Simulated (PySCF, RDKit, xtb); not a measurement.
# CH4S2Si: a search for the lowest isomer, part 3 of 4

Task: start from the formula CH4S2Si, draw up candidate structures, narrow them down in stages, and characterise the one that lies lowest at 298.15 K.

xtb, the unnamed code and PySCF; isolated molecules.

## 7. Are they minima? Harmonic frequencies

The lowest few go on as finalists. In this search the thermal terms come from GFN2-xTB at its own nearest minimum. The first, c766a:

File start.xyz:

```xyz
8
c766a
C     -1.203328    -0.944061     0.857384
S      0.709022    -1.567534     3.643990
S     -2.457609    -3.101079     2.860462
Si    -0.837559    -1.789988     2.474247
H     -1.321503    -1.690196     0.055864
H     -0.384028    -0.258892     0.600541
H     -2.144396    -0.376395     0.931075
H     -1.930297    -3.536753     4.026221
```

The run is started by

```
$ xtb start.xyz --gfn 2 --ohess tight
```

The program printed (excerpt; [...] marks lines left out):

```text
[...]
         ::                     SUMMARY                     ::
         :::::::::::::::::::::::::::::::::::::::::::::::::::::
         :: total energy             -12.438450947690 Eh    ::
         :: gradient norm              0.000040596704 Eh/a0 ::
         :: HOMO-LUMO gap              2.971896433503 eV    ::
         ::.................................................::
         :: SCC energy               -12.546098902329 Eh    ::
         :: -> isotropic ES            0.025101502264 Eh    ::
         :: -> anisotropic ES          0.002429374069 Eh    ::
         :: -> anisotropic XC         -0.004582149278 Eh    ::
         :: -> dispersion             -0.006098477856 Eh    ::
         :: repulsion energy           0.107647954639 Eh    ::
         :: add. restraining           0.000000000000 Eh    ::
         :: total charge               0.000000000000 e     ::
         :::::::::::::::::::::::::::::::::::::::::::::::::::::
[...]
          | TOTAL ENERGY              -12.438450947757 Eh   |
          | TOTAL ENTHALPY            -12.383007811705 Eh   |
          | TOTAL FREE ENERGY         -12.422531180168 Eh   |
          | GRADIENT NORM               0.000040388646 Eh/α |
[...]
```

## 8. Zero-point energy and free-energy terms

As xtb prints them, at 298.15 K, with its own treatment of low modes:

```
label      SMILES     spin  lowest mode (cm⁻¹)  zero-point (kcal/mol)  G − E (kcal/mol)
c766a  C[Si](=S)S  singlet                  24                   29.9              10.0
c724b   CS[SiH]=S  singlet                 28i                   30.5              11.5
c132a  C[SiH]1SS1  singlet                  96                   30.2              11.0
```

c724b keeps an imaginary mode, a small one that points to a nearly free motion; the harmonic terms are rough for it.

## 9. Energies at the top level

Each finalist gets a single point at CCSD(T)/def2-SVP + MP2/def2-TZVPP - MP2/def2-SVP.

c766a, CCSD(T)/def2-SVP:

File mol.xyz:

```xyz
8

C     -1.203328    -0.944061     0.857384
S      0.709022    -1.567534     3.643990
S     -2.457609    -3.101079     2.860462
Si    -0.837559    -1.789988     2.474247
H     -1.321503    -1.690196     0.055864
H     -0.384028    -0.258892     0.600541
H     -2.144396    -0.376395     0.931075
H     -1.930297    -3.536753     4.026221
```

File calc.py:

```python
from pyscf import gto, cc

system = gto.Mole()
system.atom = 'mol.xyz'
system.basis = 'def2-svp'
system.verbose = 3
system.max_memory = 3720
system.spin = 0
system.build()

hf = system.RHF()
hf.max_cycle = 100
hf.conv_tol = 1e-09
hf.kernel()
if not hf.converged:
    hf = hf.newton().run(hf.mo_coeff, hf.mo_occ)

mycc = cc.CCSD(hf, frozen=16)
mycc.kernel()
e_t = mycc.ccsd_t()
e_tot = mycc.e_tot + e_t
print('Final energy', e_tot)
```

The run is started by

```
$ OMP_NUM_THREADS=2 python calc.py
```

The program printed:

```text
converged SCF energy = -1123.88246052026
E(CCSD) = -1124.419451243724  E_corr = -0.5369907234683154
CCSD(T) correction = -0.0188813205599267
Final energy -1124.438332564284
```

Run time: 13 s. Hardware: 2 threads of Arm Neoverse V1, shared host; peak memory 0.39 GiB.

## 10. c766a at MP2/def2-TZVPP

File input.xyz:

```xyz
8
CH4S2Si
C     -1.203328    -0.944061     0.857384
S      0.709022    -1.567534     3.643990
S     -2.457609    -3.101079     2.860462
Si    -0.837559    -1.789988     2.474247
H     -1.321503    -1.690196     0.055864
H     -0.384028    -0.258892     0.600541
H     -2.144396    -0.376395     0.931075
H     -1.930297    -3.536753     4.026221
```

File input.py:

```python
from pyscf import gto, scf, mp

mol = gto.M(
    atom='input.xyz',
    basis='def2-tzvpp',
    max_memory=3720,
    verbose=3,
    spin=0,
)

myscf = scf.RHF(mol)
myscf.max_cycle = 100
myscf.conv_tol = 1e-09
myscf.kernel()
if not myscf.converged:
    myscf = myscf.newton().run(myscf.mo_coeff, myscf.mo_occ)

pt = mp.MP2(myscf, frozen=16).run()
etot = pt.e_tot
print('E(%s) = %.9f' % ('MP2', etot))
```

The run is started by

```
$ OMP_NUM_THREADS=2 python input.py
```

The program printed:

```text
converged SCF energy = -1124.30906813917
E(RMP2) = -1124.94383191381  E_corr = -0.634763774636131
E(SCS-RMP2) = -1124.9418033082  E_corr = -0.632735169033728
E(MP2) = -1124.943831914
```

Wall time 18 s (2 threads of Arm Neoverse V1, shared host); peak memory 2.5 GiB.

## 11. c724b at CCSD(T)/def2-SVP

File start.xyz:

```xyz
8

C     -0.152231     0.599905     0.939219
S      1.260954     0.841791    -0.185535
S      0.933541    -2.764620    -0.017991
Si     1.790390    -1.131246    -0.660649
H     -0.350133    -0.473931     1.071539
H     -1.030227     1.093012     0.502790
H      0.092355     1.059098     1.905567
H      2.950296    -1.015017    -1.585717
```

File calc.py:

```python
# CS[SiH]=S
from pyscf import gto, cc

mol = gto.M(
    atom='start.xyz',
    max_memory=3720,
    spin=0,
    charge=0,
    basis='def2-svp',
    verbose=3,
)

mf = mol.RHF()
mf.conv_tol = 1e-09
mf.max_cycle = 100
mf.kernel()
if not mf.converged:
    mf = mf.newton().run(mf.mo_coeff, mf.mo_occ)

mycc = cc.CCSD(mf, frozen=16)
mycc.kernel()
e_t = mycc.ccsd_t()
e_tot = mycc.e_tot + e_t
print('Final energy', e_tot)
```

The run is started by

```
$ OMP_NUM_THREADS=2 python calc.py
```

The program printed:

```text
converged SCF energy = -1123.85901322501
E(CCSD) = -1124.397912764215  E_corr = -0.5388995392102005
CCSD(T) correction = -0.0197591245843365
Final energy -1124.4176718887998
```

Run time: 13 s. Hardware: 2 threads of Arm Neoverse V1, shared host; peak memory 0.38 GiB.

## 12. Free energies and the winner

Energies in kcal/mol from c766a; G adds the thermal terms to the CCSD(T)/def2-SVP + MP2/def2-TZVPP - MP2/def2-SVP energy. The columns left of the relaxed level are at the tight-binding geometries.

```
label      SMILES     spin  GFN2-xTB  HF/STO-3G  r2SCAN-D4/def2-SVP  PBE0-D3(BJ)/def2-SVP  HF/def2-SVP  MP2/def2-SVP  CCSD(T)/def2-SVP + MP2/def2-TZVPP - MP2/def2-SVP     G  share at equilibrium     T1
c766a  C[Si](=S)S  singlet       0.0        0.0                 0.0                   0.0          0.0           0.0                                               0.0   0.0               100.0 %  0.015
c132a  C[SiH]1SS1  singlet       5.1      -12.8                18.5                  16.2         18.8          18.4                                              12.9  13.9               < 0.1 %  0.012
c724b   CS[SiH]=S  singlet      -3.0        9.1                14.3                  13.7         14.7          13.8                                              13.6  15.1               < 0.1 %  0.016
```

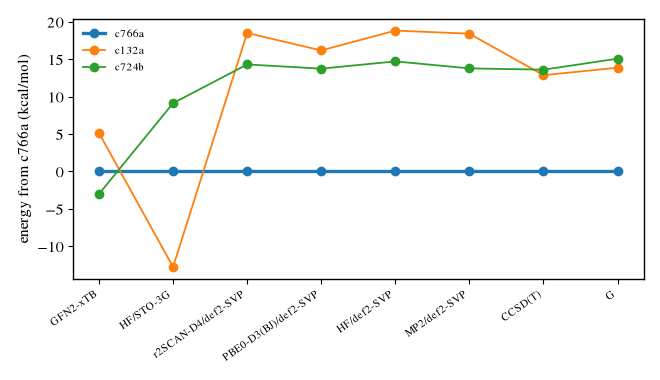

The finalists at each level, measured from c766a.

Lowest found: c766a, `C[Si](=S)S`, a singlet. Bond lengths: C1–Si4 1.861 Å, S2–Si4 1.952 Å, S3–Si4 2.120 Å, C1–H5 1.101 Å, C1–H6 1.098 Å, C1–H7 1.101 Å, S3–H8 1.352 Å. Angles: C1–Si4–S2 128.7°, C1–Si4–S3 106.8°, S2–Si4–S3 124.5°, Si4–C1–H5 110.2°, Si4–C1–H6 109.9°, Si4–C1–H7 110.1°, Si4–S3–H8 93.3°, H5–C1–H6 109.4°, H5–C1–H7 107.8°, H6–C1–H7 109.4°.

```xyz
8

C    -1.2033   -0.9441    0.8574
S     0.7090   -1.5675    3.6440
S    -2.4576   -3.1011    2.8605
Si   -0.8376   -1.7900    2.4742
H    -1.3215   -1.6902    0.0559
H    -0.3840   -0.2589    0.6005
H    -2.1444   -0.3764    0.9311
H    -1.9303   -3.5368    4.0262
```

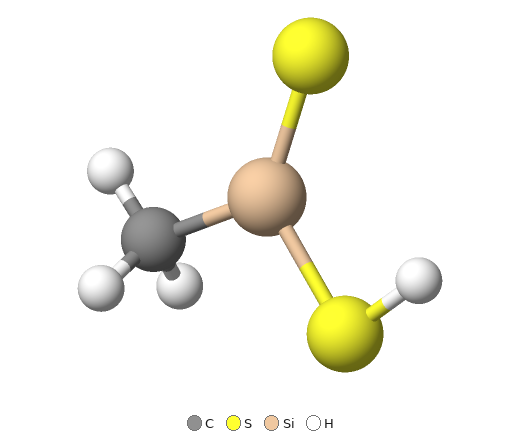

The lowest structure found, seen from a chosen angle (carbon grey, sulfur yellow, silicon light orange, hydrogen white).

## 13. Density, orbitals and dipole (PBE0/def2-TZVPD)

File calc.py:

```python
from pyscf import gto, dft

system = gto.Mole()
system.atom = '''
C     -1.203328    -0.944061     0.857384
S      0.709022    -1.567534     3.643990
S     -2.457609    -3.101079     2.860462
Si    -0.837559    -1.789988     2.474247
H     -1.321503    -1.690196     0.055864
H     -0.384028    -0.258892     0.600541
H     -2.144396    -0.376395     0.931075
H     -1.930297    -3.536753     4.026221
'''
system.max_memory = 3720
system.charge = 0
system.basis = 'def2-tzvpd'
system.spin = 0
system.verbose = 3
system.build()

mf = dft.RKS(system, xc='pbe0')
mf = mf.density_fit(auxbasis='def2-universal-jkfit')
mf.conv_tol = 1e-09
mf.max_cycle = 100
mf.grids.level = 3
mf.kernel()
if not mf.converged:
    mf = mf.newton().run(mf.mo_coeff, mf.mo_occ)

e_tot = mf.e_tot
print('Final energy', e_tot)
grad = mf.nuc_grad_method().kernel()
mf.analyze()
```

The run is started by

```
$ OMP_NUM_THREADS=2 python calc.py
```

The program printed:

```text
converged SCF energy = -1126.06068647222
Final energy -1126.0606864722217
--------------- DFRKS gradients ---------------
         x                y                z
0 C     0.0001283921    -0.0014807673     0.0023462021
1 S     0.0034906980     0.0002477997     0.0030184777
2 S    -0.0038137090    -0.0010008354    -0.0021982442
3 Si    -0.0000228055     0.0010668619    -0.0016350038
4 H    -0.0005832706    -0.0036214039    -0.0038459326
5 H     0.0042014714     0.0034664229    -0.0012447410
6 H    -0.0045450124     0.0027159496     0.0003731371
7 H     0.0011406315    -0.0013820815     0.0031816909
----------------------------------------------
**** MO energy ****
MO #1   energy= -89.0481372615983  occ= 2
MO #2   energy= -88.9900558278075  occ= 2
MO #3   energy= -66.3038124726878  occ= 2
MO #4   energy= -10.245701791321   occ= 2
MO #5   energy= -8.02890989496805  occ= 2
MO #6   energy= -7.9701345389446   occ= 2
MO #7   energy= -5.96440218478492  occ= 2
MO #8   energy= -5.96150285221302  occ= 2
MO #9   energy= -5.95863730250542  occ= 2
MO #10  energy= -5.90498757326662  occ= 2
MO #11  energy= -5.90305811433938  occ= 2
MO #12  energy= -5.90017514856064  occ= 2
MO #13  energy= -5.38058178376942  occ= 2
MO #14  energy= -3.71814191289939  occ= 2
MO #15  energy= -3.71332904606516  occ= 2
MO #16  energy= -3.71094651842401  occ= 2
MO #17  energy= -0.78749277064956  occ= 2
MO #18  energy= -0.748142471026988 occ= 2
MO #19  energy= -0.702159819733104 occ= 2
MO #20  energy= -0.502032526642239 occ= 2
MO #21  energy= -0.455061113500318 occ= 2
MO #22  energy= -0.452348587471316 occ= 2
MO #23  energy= -0.424421225182268 occ= 2
MO #24  energy= -0.373550945633578 occ= 2
MO #25  energy= -0.341028914567389 occ= 2
MO #26  energy= -0.323363890876346 occ= 2
MO #27  energy= -0.272333270193364 occ= 2
MO #28  energy= -0.257964137029382 occ= 2
MO #29  energy= -0.061405227517259 occ= 0
MO #30  energy= -0.0298596957907306 occ= 0
MO #31  energy= -0.012689889487523 occ= 0
MO #32  energy= 0.0160300251039462 occ= 0
MO #33  energy= 0.0289934163017642 occ= 0
MO #34  energy= 0.0347782312514413 occ= 0
MO #35  energy= 0.0420296384851219 occ= 0
MO #36  energy= 0.0464421988771258 occ= 0
MO #37  energy= 0.0523560643939594 occ= 0
MO #38  energy= 0.0596621753664646 occ= 0
MO #39  energy= 0.0606743122508401 occ= 0
MO #40  energy= 0.077043047854764  occ= 0
MO #41  energy= 0.0863815065080633 occ= 0
MO #42  energy= 0.0872529950427545 occ= 0
MO #43  energy= 0.0932672869024308 occ= 0
MO #44  energy= 0.0978516096863105 occ= 0
MO #45  energy= 0.11202758602506   occ= 0
MO #46  energy= 0.126673640284822  occ= 0
MO #47  energy= 0.131433894545852  occ= 0
MO #48  energy= 0.138627317633916  occ= 0
MO #49  energy= 0.159106475914556  occ= 0
MO #50  energy= 0.169000231029066  occ= 0
MO #51  energy= 0.180688870652762  occ= 0
MO #52  energy= 0.186895715086636  occ= 0
MO #53  energy= 0.191878069995945  occ= 0
MO #54  energy= 0.202615080963784  occ= 0
MO #55  energy= 0.206714441547172  occ= 0
MO #56  energy= 0.212489428348934  occ= 0
MO #57  energy= 0.218914188622516  occ= 0
MO #58  energy= 0.219285509996157  occ= 0
MO #59  energy= 0.229883588013684  occ= 0
MO #60  energy= 0.230274302778174  occ= 0
MO #61  energy= 0.246852720938129  occ= 0
MO #62  energy= 0.247183507580021  occ= 0
MO #63  energy= 0.262360679533058  occ= 0
MO #64  energy= 0.267263420056814  occ= 0
MO #65  energy= 0.269939047264387  occ= 0
MO #66  energy= 0.275944753381593  occ= 0
MO #67  energy= 0.284708306247819  occ= 0
MO #68  energy= 0.294828264178599  occ= 0
MO #69  energy= 0.31521870202557   occ= 0
MO #70  energy= 0.317655801087546  occ= 0
MO #71  energy= 0.323097424261304  occ= 0
MO #72  energy= 0.342164958306513  occ= 0
MO #73  energy= 0.34878542565125   occ= 0
MO #74  energy= 0.354005786394836  occ= 0
MO #75  energy= 0.363753871555644  occ= 0
MO #76  energy= 0.369428459308328  occ= 0
MO #77  energy= 0.37793525037699   occ= 0
MO #78  energy= 0.387722782337416  occ= 0
MO #79  energy= 0.401588534297053  occ= 0
MO #80  energy= 0.410958195546798  occ= 0
MO #81  energy= 0.415580042536799  occ= 0
MO #82  energy= 0.423550147854145  occ= 0
MO #83  energy= 0.44785393597784   occ= 0
MO #84  energy= 0.470417356407211  occ= 0
MO #85  energy= 0.475118987280313  occ= 0
MO #86  energy= 0.499865577560955  occ= 0
MO #87  energy= 0.506466152113293  occ= 0
MO #88  energy= 0.508530379120374  occ= 0
MO #89  energy= 0.513160584490122  occ= 0
MO #90  energy= 0.528192675175319  occ= 0
MO #91  energy= 0.532137038549051  occ= 0
MO #92  energy= 0.543662052688332  occ= 0
MO #93  energy= 0.552834505796475  occ= 0
MO #94  energy= 0.557153700816846  occ= 0
MO #95  energy= 0.567642114888833  occ= 0
MO #96  energy= 0.589990099240469  occ= 0
MO #97  energy= 0.600990539765789  occ= 0
MO #98  energy= 0.622402025217904  occ= 0
MO #99  energy= 0.626057582043021  occ= 0
MO #100 energy= 0.642031636622804  occ= 0
MO #101 energy= 0.668300463445652  occ= 0
MO #102 energy= 0.681176043916042  occ= 0
MO #103 energy= 0.682119905347368  occ= 0
MO #104 energy= 0.689310634316222  occ= 0
MO #105 energy= 0.708936842437612  occ= 0
MO #106 energy= 0.715427027626436  occ= 0
MO #107 energy= 0.731525931335995  occ= 0
MO #108 energy= 0.735016242952125  occ= 0
MO #109 energy= 0.782070048067428  occ= 0
MO #110 energy= 0.853851283830245  occ= 0
MO #111 energy= 0.86441137332218   occ= 0
MO #112 energy= 0.89561351555675   occ= 0
MO #113 energy= 0.978508502915076  occ= 0
MO #114 energy= 1.00538603392307   occ= 0
MO #115 energy= 1.04719051436184   occ= 0
MO #116 energy= 1.05016567729823   occ= 0
MO #117 energy= 1.10026245879804   occ= 0
MO #118 energy= 1.10591890763996   occ= 0
MO #119 energy= 1.15995677034989   occ= 0
MO #120 energy= 1.16760617508906   occ= 0
MO #121 energy= 1.20108778723918   occ= 0
MO #122 energy= 1.22096718498793   occ= 0
MO #123 energy= 1.23953573052236   occ= 0
MO #124 energy= 1.25854278805888   occ= 0
MO #125 energy= 1.26537147709496   occ= 0
MO #126 energy= 1.29049257201287   occ= 0
MO #127 energy= 1.2985878115737    occ= 0
MO #128 energy= 1.3527035278284    occ= 0
MO #129 energy= 1.40703098182719   occ= 0
MO #130 energy= 1.43796986349752   occ= 0
MO #131 energy= 1.46962977705642   occ= 0
MO #132 energy= 1.47682415601542   occ= 0
MO #133 energy= 1.53385899582234   occ= 0
MO #134 energy= 1.58791744553435   occ= 0
MO #135 energy= 1.59848146415209   occ= 0
MO #136 energy= 1.6227959002869    occ= 0
MO #137 energy= 1.63210391865065   occ= 0
MO #138 energy= 1.64854524579906   occ= 0
MO #139 energy= 1.65135354429176   occ= 0
MO #140 energy= 1.66698778852117   occ= 0
MO #141 energy= 1.6764242659013    occ= 0
MO #142 energy= 1.67912403922746   occ= 0
MO #143 energy= 1.68474791909915   occ= 0
MO #144 energy= 1.69529317332221   occ= 0
MO #145 energy= 1.70086015928521   occ= 0
MO #146 energy= 1.71673511334648   occ= 0
MO #147 energy= 1.74559241127518   occ= 0
MO #148 energy= 1.78265384650163   occ= 0
MO #149 energy= 1.79331086542711   occ= 0
MO #150 energy= 1.82546330339629   occ= 0
MO #151 energy= 1.82668116769446   occ= 0
MO #152 energy= 1.85278724163322   occ= 0
MO #153 energy= 1.87000000676246   occ= 0
MO #154 energy= 1.88096145180458   occ= 0
MO #155 energy= 1.9113422294624    occ= 0
MO #156 energy= 1.95374435106666   occ= 0
MO #157 energy= 1.96292407080246   occ= 0
MO #158 energy= 2.03788926793167   occ= 0
MO #159 energy= 2.04398495306741   occ= 0
MO #160 energy= 2.04456549955345   occ= 0
MO #161 energy= 2.07647524653533   occ= 0
MO #162 energy= 2.08534218408127   occ= 0
MO #163 energy= 2.10888269442059   occ= 0
MO #164 energy= 2.16125297174084   occ= 0
MO #165 energy= 2.17182958707725   occ= 0
MO #166 energy= 2.20140169524943   occ= 0
MO #167 energy= 2.22750350459267   occ= 0
MO #168 energy= 2.25555197591525   occ= 0
MO #169 energy= 2.31021324019759   occ= 0
MO #170 energy= 2.32017249065926   occ= 0
MO #171 energy= 2.38770790434436   occ= 0
MO #172 energy= 2.44921497092104   occ= 0
MO #173 energy= 2.45610302910162   occ= 0
MO #174 energy= 2.52125752395067   occ= 0
MO #175 energy= 2.52734746766875   occ= 0
MO #176 energy= 2.6615175193046    occ= 0
MO #177 energy= 2.66786475204362   occ= 0
MO #178 energy= 2.69777867387036   occ= 0
MO #179 energy= 2.77920931007558   occ= 0
MO #180 energy= 2.8473920143262    occ= 0
MO #181 energy= 2.89648301322783   occ= 0
MO #182 energy= 2.9511966477459    occ= 0
MO #183 energy= 3.03100120483267   occ= 0
MO #184 energy= 3.1785315702305    occ= 0
MO #185 energy= 3.25629331196328   occ= 0
MO #186 energy= 3.29785827964976   occ= 0
MO #187 energy= 3.31661163679768   occ= 0
MO #188 energy= 3.34063132133834   occ= 0
MO #189 energy= 3.42435111500429   occ= 0
MO #190 energy= 3.61042589533734   occ= 0
MO #191 energy= 3.64067637199312   occ= 0
MO #192 energy= 3.65169810043592   occ= 0
MO #193 energy= 4.31900725504355   occ= 0
MO #194 energy= 4.33555417279686   occ= 0
MO #195 energy= 4.51643435570131   occ= 0
MO #196 energy= 6.173674794851     occ= 0
MO #197 energy= 6.47849283035949   occ= 0
MO #198 energy= 6.64092663146828   occ= 0
MO #199 energy= 8.99869764970382   occ= 0
MO #200 energy= 9.08857314319904   occ= 0
MO #201 energy= 9.12989627735893   occ= 0
MO #202 energy= 9.15311855888641   occ= 0
MO #203 energy= 9.26669647614743   occ= 0
MO #204 energy= 9.46965977342647   occ= 0
MO #205 energy= 11.2702839374463   occ= 0
MO #206 energy= 19.1337504634659   occ= 0
MO #207 energy= 19.3678903559486   occ= 0
MO #208 energy= 22.4054565623393   occ= 0
 ** Mulliken atomic charges  **
charge of    0C =     -0.61518
charge of    1S =     -0.46504
charge of    2S =     -0.26077
charge of    3Si =      0.74795
charge of    4H =      0.15075
charge of    5H =      0.15541
charge of    6H =      0.15103
charge of    7H =      0.13586
Dipole moment(X, Y, Z, Debye): -2.19946, -0.01494, -2.10938
```

Run time: 28 s. Hardware: 2 threads of Arm Neoverse V1, shared host; peak memory 1.8 GiB.

## 14. Electronic excitations (TD-B3LYP/def2-SVPD)

An in-house driver calls PySCF's response routines at TD-B3LYP/def2-SVPD; it has no typed input.

The program printed:

```text
coarse grid: 8440 points
cycle   1  E = -1125.9656138570  dE =  2.833e-01  |g| = 4.616e-01  |ddm| = 3.378e+00
cycle   2  E = -1125.8120844527  dE =  1.535e-01  |g| = 8.057e-01  |ddm| = 1.778e+00
cycle   3  E = -1126.0289927190  dE = -2.169e-01  |g| = 1.575e-01  |ddm| = 1.243e+00
cycle   4  E = -1126.0372209569  dE = -8.228e-03  |g| = 2.968e-02  |ddm| = 2.363e-01
cycle   5  E = -1126.0374622866  dE = -2.413e-04  |g| = 9.997e-03  |ddm| = 4.606e-02
cycle   6  E = -1126.0374949161  dE = -3.263e-05  |g| = 1.104e-03  |ddm| = 1.567e-02
cycle   7  E = -1126.0374952599  dE = -3.438e-07  |g| = 4.970e-04  |ddm| = 2.184e-03
final grid: 68120 points
cycle   8  E = -1126.1506811766  dE = -9.331e-06  |g| = 2.782e-03  |ddm| = 3.662e-02
cycle   9  E = -1126.1506793532  dE =  1.823e-06  |g| = 3.743e-03  |ddm| = 7.175e-03
cycle  10  E = -1126.1506831456  dE = -3.792e-06  |g| = 4.248e-04  |ddm| = 4.259e-03
cycle  11  E = -1126.1506832081  dE = -6.255e-08  |g| = 1.071e-04  |ddm| = 7.321e-04
cycle  12  E = -1126.1506832119  dE = -3.770e-09  |g| = 2.587e-05  |ddm| = 1.919e-04
cycle  13  E = -1126.1506832121  dE = -2.419e-10  |g| = 5.846e-06  |ddm| = 4.890e-05
converged SCF energy = -1126.1506832121

Static polarisability (au): isotropic 84.490, principal 62.545 86.088 104.837

Singlet excitations
state   eV       nm        f      main configurations
  1   3.7142    333.8   0.00007   H->L 1.00
  2   4.7454    261.3   0.03840   H-1->L 0.50, H->L+1 0.45
  3   5.0060    247.7   0.11991   H->L+1 0.53, H-1->L 0.41
  4   5.2038    238.3   0.00634   H-1->L+1 0.96
  5   5.5467    223.5   0.01625   H->L+2 0.98
  6   5.8540    211.8   0.00036   H-1->L+2 0.94
  7   6.0756    204.1   0.05550   H-2->L 0.93
  8   6.1322    202.2   0.00014   H-3->L 0.98

Triplet excitations (Tamm-Dancoff, eV): 3.4603 3.5649 4.5091
```

It took 6 s on 2 threads of Arm Neoverse V1, shared host; peak memory 0.49 GiB.

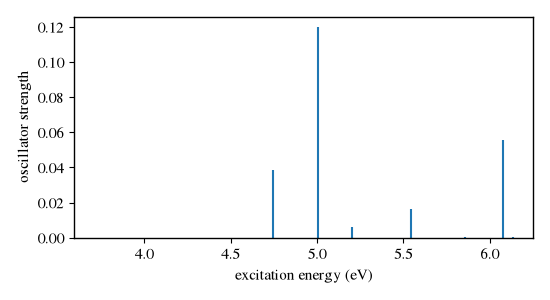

Vertical excitations as sticks.

The roots found:

| excited state | energy (eV) | strength |
| --- | --- | --- |
| 1 | 3.714 | 0.0001 |
| 2 | 4.745 | 0.0384 |
| 3 | 5.006 | 0.1199 |
| 4 | 5.204 | 0.0063 |
| 5 | 5.547 | 0.0163 |
| 6 | 5.854 | 0.0004 |
| 7 | 6.076 | 0.0555 |
| 8 | 6.132 | 0.0001 |

(Continued in part 4 of 4.)
